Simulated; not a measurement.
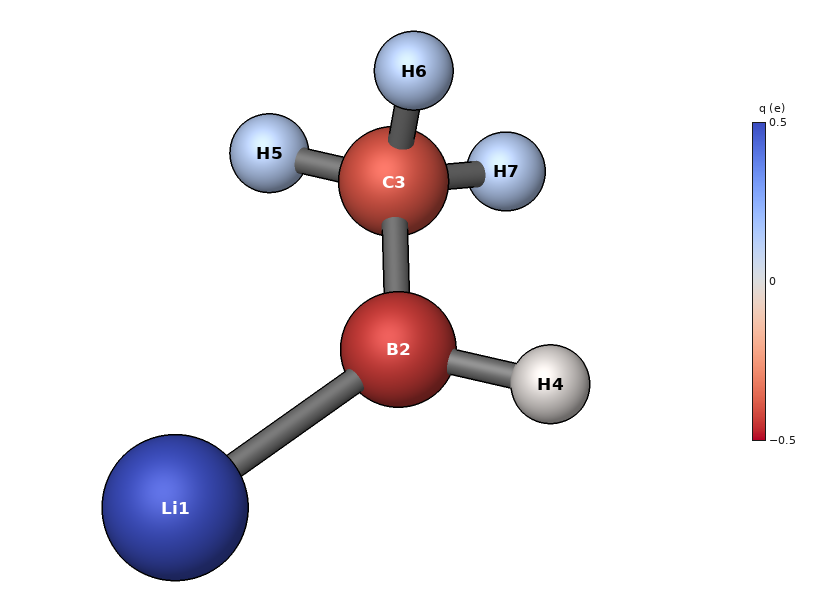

Atoms are coloured by their Mulliken charges. Computed geometry: PBE0-D4/def2-TZVP optimisation. No frequency run is at hand to confirm it as a minimum. Properties computed with RKS PBE0-D4/def2-TZVP.

Give the Mulliken charges atom by atom.

| atom | value (e) |
| --- | --- |
| Li1 | 0.49 |
| B2 | −0.44 |
| C3 | −0.40 |
| H4 | −0.02 |
| H5 | 0.12 |
| H6 | 0.12 |
| H7 | 0.12 |

Mulliken values depend strongly on the basis set and can even reverse the polarity of a bond.

The PBE0-D4/def2-TZVP relaxation behind this (7 atoms in its input) took 17 s of wall time on 2 threads of Intel Xeon Platinum 8488C. The host was shared, so the time is rough. The program was a development build.
